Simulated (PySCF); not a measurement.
Run report: CF$_{4}$, calculation of the molecule and its ions

CF$_{4}$, computed with EOM-CCSD/TZV, RHF (PySCF 2.14.0).

The geometry comes from this level: PBE0-D4/def2-TZVP.

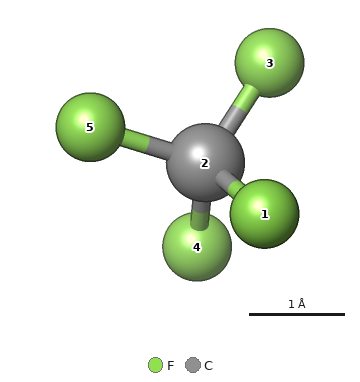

Fig. 1: The structure (ball-and-stick view, seen at a tilt; atoms are numbered from 1 in the order of the input). Bond lengths as drawn: C–F 1.32 Å.

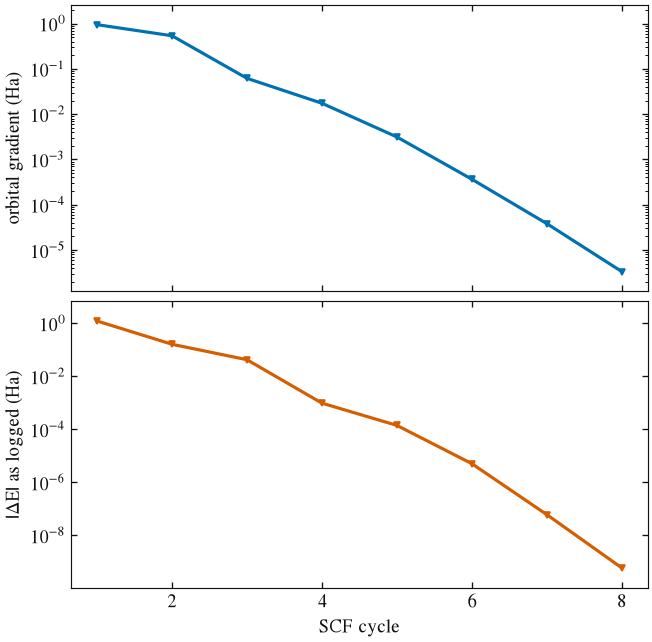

Fig. 2: Convergence of the self-consistent field: orbital gradient and size of the energy change against the SCF cycle. The residual falls at every step.

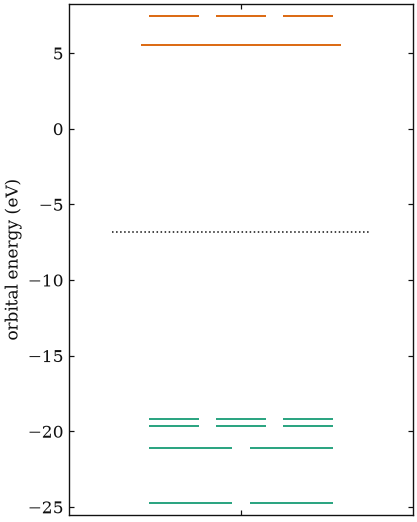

Fig. 3: Orbital energies near the frontier (SCF reference); the dotted line parts filled from empty levels, and levels within 0.02 eV of each other stand side by side. Highest filled −19.21 eV, lowest empty 5.53 eV, 24.74 eV apart.

The input that produced these results follows, with the program's output.

The input (run.py):
```python
import numpy
from pyscf import gto, scf, cc
from rdkit import Chem

rd = Chem.MolFromMolFile('mol.sdf', removeHs=False, sanitize=False)
xyz = rd.GetConformer().GetPositions()
geom = [(a.GetSymbol(), tuple(x)) for a, x in zip(rd.GetAtoms(), xyz)]
for s, x in geom:
    print('%-2s %12.6f %12.6f %12.6f' % (s, *x))

system = gto.M(
    atom=geom,
    verbose=4,
    basis='tzv',
    max_memory=1860,
)

mf = scf.RHF(system)
mf.kernel()

mycc = cc.CCSD(mf, frozen=5)
mycc.kernel()
etot = mycc.e_tot
print(f'total energy: {etot:.8f} hartree')

e, vec = mycc.ipccsd(nroots=2)
roots = numpy.atleast_1d(e) * 27.211386
print('EOM-IP-CCSD roots (eV)')
for i, w in enumerate(roots, 1):
    print('%3d %10.4f' % (i, w))
```

File mol.sdf:
```

     RDKit          3D

  5  4  0  0  0  0  0  0  0  0999 V2000
   -0.8501    0.0253    0.9895 F   0  0  0  0  0  0  0  0  0  0  0  0
    0.0100   -0.0147   -0.0083 C   0  0  0  0  0  0  0  0  0  0  0  0
    1.1575   -0.5013    0.4201 F   0  0  0  0  0  0  0  0  0  0  0  0
   -0.4640   -0.7860   -0.9662 F   0  0  0  0  0  0  0  0  0  0  0  0
    0.1966    1.2030   -0.4767 F   0  0  0  0  0  0  0  0  0  0  0  0
  2  1  1  0
  3  2  1  0
  4  2  1  0
  5  2  1  0
M  END
$$$$
```

Launched with:
```bash
OMP_NUM_THREADS=1 python run.py
```

Log:
```
F     -0.850100     0.025300     0.989500
C      0.010000    -0.014700    -0.008300
F      1.157500    -0.501300     0.420100
F     -0.464000    -0.786000    -0.966200
F      0.196600     1.203000    -0.476700

PySCF version 2.14.0

[INPUT] num. atoms = 5
[INPUT] num. electrons = 42
[INPUT] charge = 0
[INPUT] spin (= nelec alpha-beta = 2S) = 0
[INPUT] symmetry False subgroup None
[INPUT] Mole.unit = angstrom
[INPUT] Symbol           X                Y                Z      unit          X                Y                Z       unit  Magmom
[INPUT]  1 F     -0.850100000000   0.025300000000   0.989500000000 AA   -1.606456178493   0.047810070951   1.869884000257 Bohr   0.0
[INPUT]  2 C      0.010000000000  -0.014700000000  -0.008300000000 AA    0.018897261246  -0.027778974031  -0.015684726834 Bohr   0.0
[INPUT]  3 F      1.157500000000  -0.501300000000   0.420100000000 AA    2.187357989184  -0.947319706244   0.793873944930 Bohr   0.0
[INPUT]  4 F     -0.464000000000  -0.786000000000  -0.966200000000 AA   -0.876832921798  -1.485324733908  -1.825853381555 Bohr   0.0
[INPUT]  5 F      0.196600000000   1.203000000000  -0.476700000000 AA    0.371520156089   2.273340527852  -0.900832443580 Bohr   0.0

nuclear repulsion = 206.220055310188
number of shells = 40
number of NR pGTOs = 145
number of NR cGTOs = 70
basis = tzv
ecp = {}

******** <class 'pyscf.scf.hf.RHF'> ********
method = RHF
initial guess = minao
damping factor = 0
level_shift factor = 0
DIIS = <class 'pyscf.scf.diis.CDIIS'>
diis_start_cycle = 1
diis_space = 8
diis_damp = 0
SCF conv_tol = 1e-09
SCF conv_tol_grad = None
SCF max_cycles = 50
direct_scf = True
direct_scf_tol = 1e-13
Set gradient conv threshold to 3.16228e-05
Initial guess from minao.
init E= -436.697515366355
  HOMO = -0.601042264657737  LUMO = 0.185923716966542  gap/eV = 21.41444
cycle= 1 E= -435.468578739073  delta_E= 1.23  |g|= 0.944  |ddm|=  1.8
  HOMO = -0.698080559901398  LUMO = 0.177698496084691  gap/eV = 23.83116
cycle= 2 E= -435.631918252322  delta_E= -0.163  |g|= 0.537  |ddm|= 1.05
  HOMO = -0.719437520573545  LUMO = 0.196815417225835  gap/eV = 24.93251
cycle= 3 E= -435.674491129767  delta_E= -0.0426  |g|= 0.0618  |ddm|= 0.303
  HOMO = -0.702336274482136  LUMO = 0.203556875294058  gap/eV = 24.65061
cycle= 4 E= -435.675472340401  delta_E= -0.000981  |g|= 0.0174  |ddm|= 0.0772
  HOMO = -0.705466462183188  LUMO = 0.20336603934263  gap/eV = 24.73059
cycle= 5 E= -435.675614323549  delta_E= -0.000142  |g|= 0.00314  |ddm|= 0.0312
  HOMO = -0.705797665190981  LUMO = 0.203355000868452  gap/eV = 24.73930
cycle= 6 E= -435.67561944219  delta_E= -5.12e-06  |g|= 0.000367  |ddm|= 0.00533
  HOMO = -0.705785538083343  LUMO = 0.20337168112113  gap/eV = 24.73943
cycle= 7 E= -435.675619503638  delta_E= -6.14e-08  |g|= 3.85e-05  |ddm|= 0.000569
  HOMO = -0.705782881291234  LUMO = 0.203371397094784  gap/eV = 24.73935
cycle= 8 E= -435.675619504238  delta_E= -6e-10  |g|= 3.37e-06  |ddm|= 6.92e-05
  HOMO = -0.705783042772678  LUMO = 0.203371410408316  gap/eV = 24.73935
Extra cycle  E= -435.675619504239  delta_E= -6.82e-13  |g|= 1.65e-06  |ddm|= 3.41e-06
converged SCF energy = -435.675619504239

******** <class 'pyscf.cc.ccsd.CCSD'> ********
CC2 = 0
CCSD nocc = 16, nmo = 65
frozen orbitals 5
max_cycle = 50
direct = 0
conv_tol = 1e-07
conv_tol_normt = 1e-05
diis_space = 6
diis_start_cycle = 0
diis_start_energy_diff = 1e+09
Init t2, MP2 energy = -436.314586374425  E_corr(MP2) -0.638966870185669
Init E_corr(CCSD) = -0.638966870186127
cycle = 1  E_corr(CCSD) = -0.61000248299335  dE = 0.0289643872  norm(t1,t2) = 0.0710834
cycle = 2  E_corr(CCSD) = -0.63198405529687  dE = -0.0219815723  norm(t1,t2) = 0.019009
cycle = 3  E_corr(CCSD) = -0.631719138470424  dE = 0.000264916826  norm(t1,t2) = 0.00938059
cycle = 4  E_corr(CCSD) = -0.634234299610561  dE = -0.00251516114  norm(t1,t2) = 0.00329984
cycle = 5  E_corr(CCSD) = -0.634301184460548  dE = -6.688485e-05  norm(t1,t2) = 0.000562046
cycle = 6  E_corr(CCSD) = -0.634235900082886  dE = 6.52843777e-05  norm(t1,t2) = 0.000182285
cycle = 7  E_corr(CCSD) = -0.634222736796133  dE = 1.31632868e-05  norm(t1,t2) = 4.77128e-05
cycle = 8  E_corr(CCSD) = -0.634225979757984  dE = -3.24296185e-06  norm(t1,t2) = 1.41317e-05
cycle = 9  E_corr(CCSD) = -0.63422532451334  dE = 6.55244644e-07  norm(t1,t2) = 3.33426e-06
cycle = 10  E_corr(CCSD) = -0.634225251536845  dE = 7.29764948e-08  norm(t1,t2) = 7.17789e-07
CCSD converged
E(CCSD) = -436.3098447557758  E_corr = -0.6342252515368452
total energy: -436.30984476 hartree

******** <class 'pyscf.cc.eom_rccsd.EOMIP'> ********
max_space = 20
max_cycle = 50
conv_tol = 1e-07
partition = None
EOM-CCSD root 0 E = 0.5988646569607093  qpwt = 0.952245  conv = True
EOM-CCSD root 1 E = 0.5988692631295367  qpwt = 0.952245  conv = True
EOM-IP-CCSD roots (eV)
  1    16.2959
  2    16.2961
```

Key numbers:

```csv
quantity,value
outcome,converged
total energy,−436.309845 hartree
SCF energy,−435.675620 hartree
correlation energy,−0.634225 hartree
basis functions,70
T1 diagnostic,0.013
HOMO of the SCF reference,−19.21 eV
LUMO of the SCF reference,5.53 eV
ionisation energy,"16.30, 16.30 eV"
hardware,"1 thread of Arm Neoverse V2, 24 GiB of memory available, shared host"
wall time,12 s
peak memory,0.31 GiB
```
